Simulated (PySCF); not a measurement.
C₄H₂F₃N₃ (SMILES FC(F)(F)c1ccnnn1)

```tsv
atom	x (Å)	y (Å)	z (Å)
F	-2.0681	-0.1184	-1.5886
C	-1.7998	0.1151	-0.2946
F	-2.2842	-0.9352	0.3895
F	-2.4988	1.1824	0.0743
C	-0.3099	0.2691	-0.0694
C	0.5025	-0.8329	0.1713
C	1.8455	-0.5146	0.3499
N	2.2676	0.7388	0.2734
N	1.4446	1.6971	0.0279
N	0.1844	1.4991	-0.1393
H	0.1191	-1.8394	0.2218
H	2.5982	-1.2618	0.5577
```

Geometry: GFN2-xTB.

Method: PySCF 2.14.0, PBE0/pcSseg-1, SCF density, gas phase, non-relativistic.

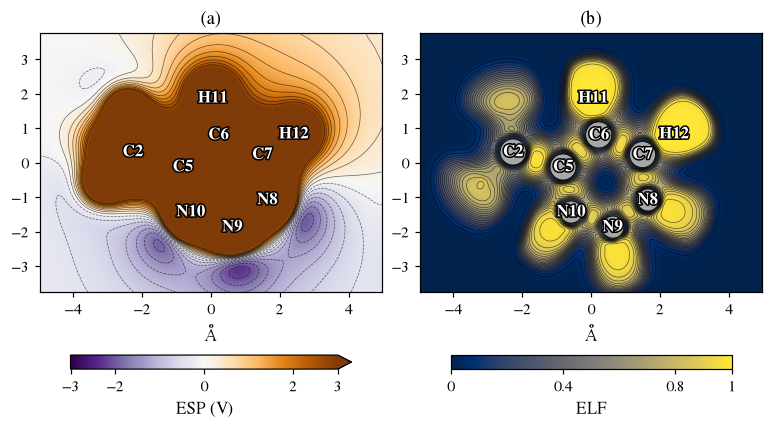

Figure 1. (a) molecular electrostatic potential; (b) electron localisation function on the plane of atoms N8, N9 and N10. Grey discs cover the atomic cores in the ELF map.

Describe what can be read from this map.

Answer. The plane passes through C, N and H nuclei.
N–N (1.29 Å): the ELF peaks at about 0.90 between the atoms, as expected for a covalent bond.
C–N (1.32 Å): the ELF peaks at about 0.90 between the atoms (a covalent bond).
C–C (1.39 Å): the ELF peaks at about 0.95 between the atoms: a covalent bond.
C–H (1.08 Å): the ELF climbs to about 1 towards the hydrogen, as it does in any bond to H; an ordinary covalent bond to hydrogen.
C–C (1.51 Å): the ELF peaks at about 1 between the atoms; localised, covalent bonding.
The ELF also peaks beside N9, N10, N8, F4 and F3, away from the bonds: lone-pair regions.
In this plane, outside the dense part of the molecule, the potential is most negative (−2.3 V) near N9.

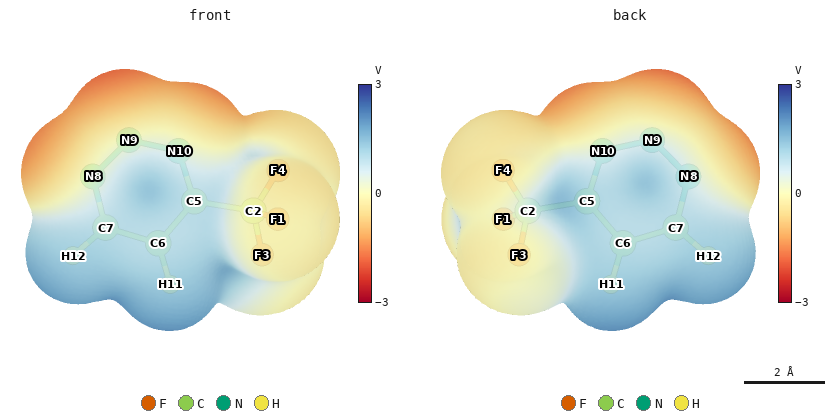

Figure 2. The molecular electrostatic potential painted on the density surface at 0.002 e/bohr³, seen from the front and from behind; red is negative and blue positive.

Describe the electrostatic potential map.

Answer. The most negative region (about −1.7 V) lies over N9, the most positive (about +2.0 V) over C6, C7 and H11. N9 is a likely acceptor of a hydrogen bond.

Run time: the PBE0/pcSseg-1 NMR shielding run behind this (12 atoms in its input) took 88 s (wall time) on one thread (processor not recorded).
